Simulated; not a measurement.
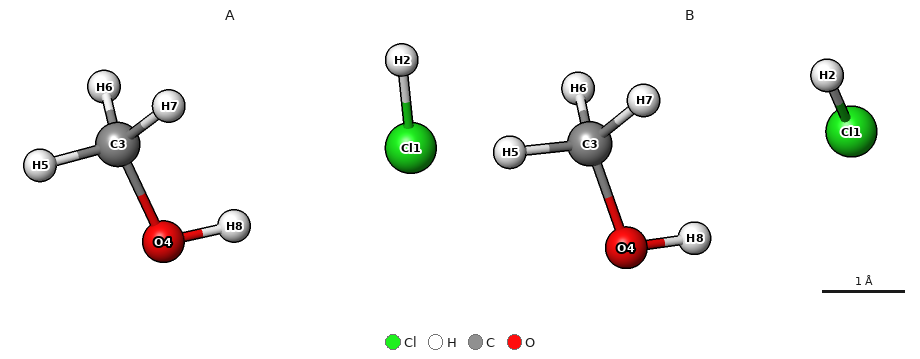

Two geometries of CH5ClO (coarse preliminary run), drawn at one scale. One is the start of a relaxation, the other its converged end. The picture is a ball-and-stick view, seen at a tilt.

Theory: RKS PBE-D4/def2-SVP. Set-up: force threshold 0.03 eV/Å; at most 250 steps.

Q: Which one is relaxed?

A: Structure B is the relaxed one. The energy falls by 0.065 eV in 7 geometry steps. The largest force component goes from 0.77 to 0.0089 eV/Å. The largest move after the best rigid fit is that of H2, 0.56 Å. Largest moves by element: H 0.56 Å, Cl 0.33 Å, C 0.16 Å, O 0.11 Å. Among the contacts that change: C3–H6 1.097 → 1.119 Å, Cl1–H2 1.277 → 1.299 Å, C3–H5 1.090 → 1.110 Å, O4–H8 0.967 → 0.978 Å. Bond angles that change, for instance: H5–C3–H7 108.9° → 106.2°, O4–C3–H6 111.8° → 114.0°. The run took 4.7 s on 4 threads of Arm Neoverse V1, with other jobs on the host.

Limits of the set-up: the start holds two separate molecules, 2.5 Å apart at their closest, whose relative position is a soft coordinate.
